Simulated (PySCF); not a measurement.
Core-level calculation of C₂H₇BF₂O

- system: C₂H₇BF₂O
- method: delta-SCF UKS HF, pcX-2 on the ionised atom, pcseg-1 elsewhere, spin-free X2C (PySCF 2.14.0)

Figures and captions count atoms from 1; the log counts them from 0 in places.

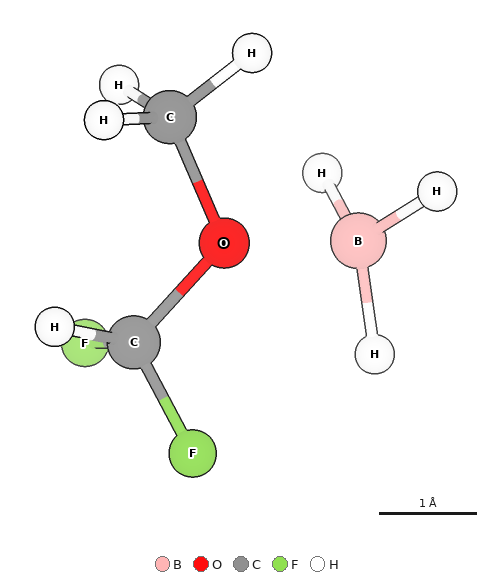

The structure (ball-and-stick view, seen at a tilt). Sticks are drawn by distance; a stretched bond gets none, so the picture shows separate pieces.

### Input file
```
{"job": {"kind": "xps", "xc": "HF"}, "charge": 0, "multiplicity": 1}
B     -0.620311    -0.739716    -1.287466
O      0.008444     0.336585    -0.102829
C     -0.824033     0.434560     1.055620
C      1.376306     0.345782     0.157682
F      1.775772    -0.856941     0.565288
F      2.007156     0.663053    -0.954246
H      0.313082    -0.883541    -2.044966
H     -1.553992    -0.080290    -1.705058
H     -0.919250    -1.714144    -0.619026
H     -0.538280     1.326360     1.632061
H     -0.735188    -0.477454     1.662133
H     -1.846743     0.535998     0.679436
H      1.584856     1.088763     0.947680
```

The first line tells a small driver script what to run in PySCF; the rest is the geometry in Å.

Machine: 1 CPU thread, shared host.

Launched with:
```bash
OMP_NUM_THREADS=1 python <driver script> task.json out
```

### Output
```
ground state, core basis on atom 0 (B), 150 functions
  cycle   1  E = -378.17751687  |g| = 8.48e-01
  cycle   2  E = -378.31357967  |g| = 4.42e-01
  cycle   3  E = -378.34793868  |g| = 7.29e-02
  cycle   4  E = -378.34941496  |g| = 2.30e-02
  cycle   5  E = -378.34956857  |g| = 4.32e-03
  cycle   6  E = -378.34957640  |g| = 1.97e-03
  cycle   7  E = -378.34957748  |g| = 4.38e-04
  E(ground) = -378.34957748 Eh
hole in B 1s of atom 0
  cycle   1  E = -370.78640920  |g| = 1.15e+00
  cycle   2  E = -371.11716300  |g| = 3.97e-01
  cycle   3  E = -371.18296665  |g| = 7.75e-02
[... 55 cycles left out ...]
  cycle   5  E = -378.41087536  |g| = 1.94e-04
  E(ground) = -378.41087536 Eh
hole in F 1s of atom 4
  cycle   1  E = -352.03777808  |g| = 2.56e+00
  cycle   2  E = -352.69737611  |g| = 1.16e+00
  cycle   3  E = -352.91601327  |g| = 9.37e-02
  cycle   4  E = -352.91818179  |g| = 2.95e-02
  cycle   5  E = -352.91852251  |g| = 1.26e-02
  cycle   6  E = -352.91862902  |g| = 3.77e-03
  cycle   7  E = -352.91864054  |g| = 1.25e-03
  cycle   8  E = -352.91864199  |g| = 5.49e-04
  cycle   9  E = -352.91864234  |g| = 2.63e-04
  E(ion) = -352.91864234 Eh   <S^2> = 0.7615   hole on atom = 1.000   binding energy = 693.679 eV
```

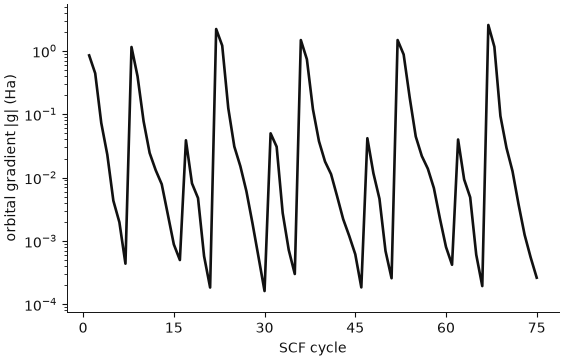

Convergence of the self-consistent field: orbital gradient |g| against the SCF cycle. All cycles printed in the log are drawn one after another.

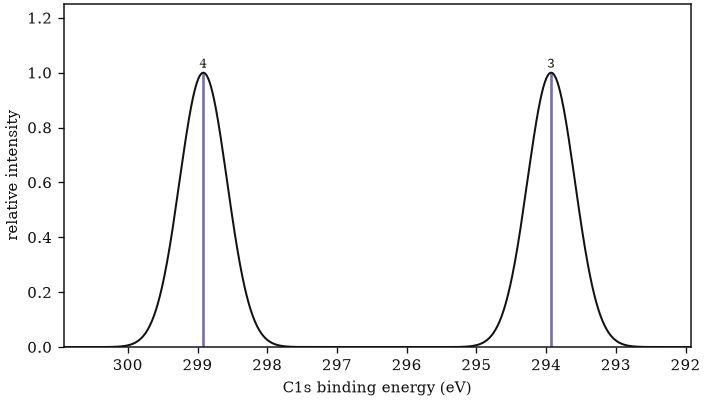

C1s binding energies by ΔSCF of the atoms computed, labelled by atom number, with a Gaussian envelope of 0.8 eV full width. They run from 293.93 eV (atom 3) to 298.92 eV (atom 4).

### Results in brief

```tsv
quantity	value
outcome	converged
wall time	22 s
peak memory	0.58 GiB
```

Hardware: one thread of Arm Neoverse V1. The machine was shared with other jobs.
